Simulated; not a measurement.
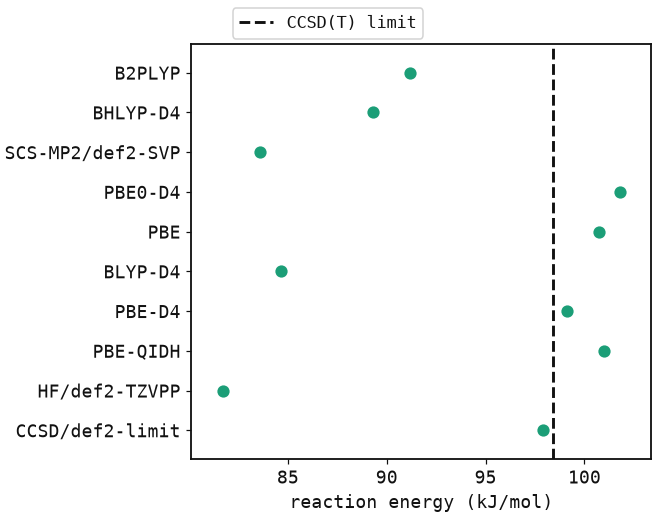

Electronic reaction energy of GaAsH₄ ([GaH2][AsH2]) + SiH₄O (O[SiH3]) → SiAsH₅O ([SiH3]O[AsH2]) + GaH₃ ([GaH3]) (SMILES in brackets) at several levels (functionals in def2-TZVPP unless a basis is named), isolated molecules at PBE0-D4 triple-zeta geometries, minima by their frequencies, no zero-point or thermal terms. The line is frozen-core CCSD(T) at the basis limit (MP2 extrapolated from triple and quadruple zeta, plus CCSD(T) less MP2 in a smaller set). B2PLYP and PBE-QIDH hold a correlation term that converges slowly with the basis, so part of the distance to the limit is basis error. No dispersion term is added to B2PLYP, PBE and PBE-QIDH. The distance of SCS-MP2/def2-SVP to the limit includes basis error. The limit lies 5.2 kJ/mol from CCSD(T)/def2-TZVPP, so the line itself is uncertain by a part of that.

Q: What do zero-point energy and temperature add?

A: Zero-point change −9.0 kJ/mol; at 298.15 K and 1 bar the CCSD(T) limit plus thermal terms gives an enthalpy of reaction of 90.1 and a free energy of 91.3 kJ/mol (harmonic PBE0-D4 modes, ideal gas).

Q: Give the values.

A:
```csv
level,kJ/mol,less CCSD(T) limit
B2PLYP,91.2,−7.2
BHLYP-D4,89.3,−9.1
SCS-MP2/def2-SVP,83.6,−14.8
PBE0-D4,101.8,3.4
PBE,100.7,2.3
BLYP-D4,84.6,−13.8
PBE-D4,99.1,0.7
PBE-QIDH,101.0,2.6
HF/def2-TZVPP,81.7,−16.7
CCSD/def2-limit,97.9,−0.5
CCSD(T) limit,98.4,0.0
```

Note: no scalar relativity up to krypton; outer-core shells are correlated without core-valence functions, which makes the correlated values less sure.
